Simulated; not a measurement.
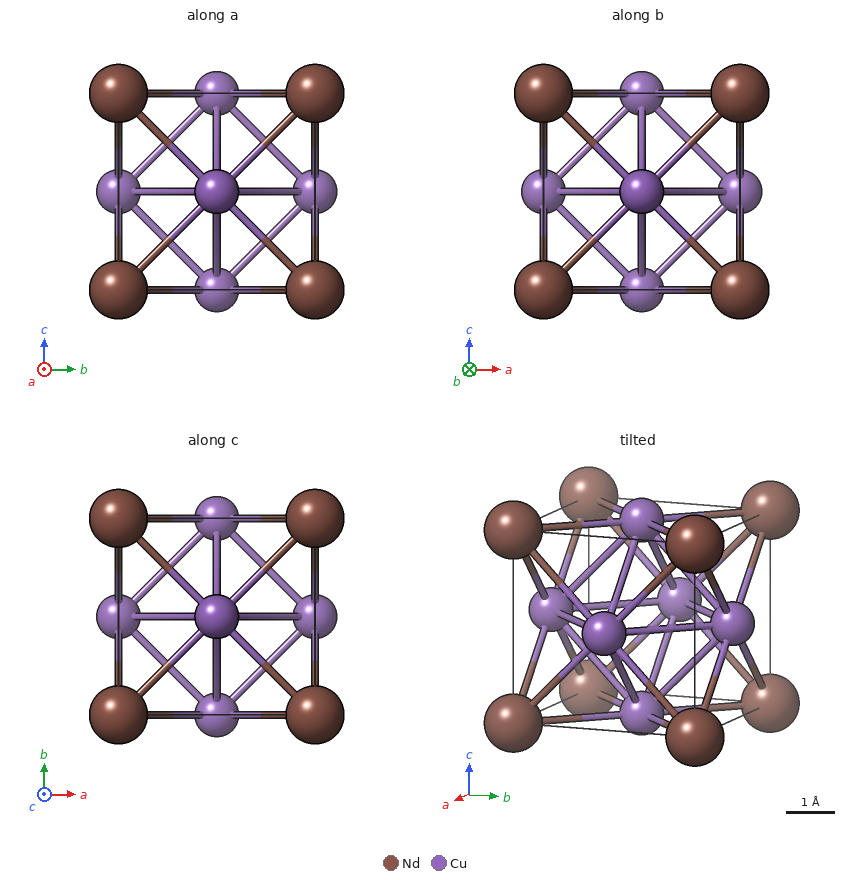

Crystal structure, ball-and-stick style, seen along the a axis, along the b axis, along the c axis and slightly off an axis. Lines trace the edges of the conventional unit cell.

Lattice parameters: a = 4.173 Å, b = 4.173 Å, c = 4.173 Å, α = 90.00°, β = 90.00°, γ = 90.00°.

From the views, write a table of Wyckoff sites.

Answer. Space group Pm-3m (No. 221).
```json
{"atom": "Nd", "site": "1a", "x": "0.0000", "y": "0.0000", "z": "0.0000"}
{"atom": "Cu", "site": "3c", "x": "0.0000", "y": "0.5000", "z": "0.5000"}
```

The model was built from a structure type filled with these elements by a generator (whether the compound takes this form wasn't checked). The cell was then strained or its atoms displaced on purpose. It was run through an electronic-structure code as a DFT input.

The PBE+U single point behind this (4 atoms in its input) took 25 s on 2 threads of Arm Neoverse V2, with a peak memory of 0.6 GiB. The host was shared with other jobs. The program was a development build.
